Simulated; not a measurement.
# NaF: phonon dispersion

A single layer of NaF with a square cell, 2.4 Å from its lowest to its highest nuclei, a = 3.192 Å in the plane. Frequencies computed with PBEsol by density-functional perturbation theory on 4 × 4 × 1 wavevectors. The density of states is smoothed a little.

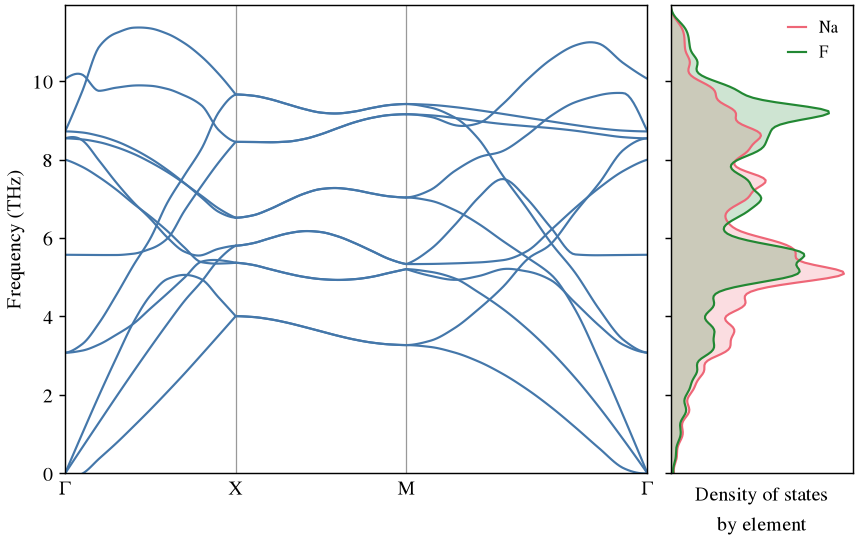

Half of the modes lie below 6.33 THz, and the density of states is highest near 5.16 THz. At 300 K the thermal energy kT corresponds to 6.25 THz; the harmonic heat capacity then reaches 91 % of the classical 3R per mole of atoms. The zero-point energy comes to 40 meV per atom.

Measured cost: 3.9 min on 8 threads of Arm Neoverse N1, shared host (DFPT phonons, PBEsol, NaF, 4 atoms, k-mesh 8×8×1, cutoff 420 eV, q-mesh 4×4×1).
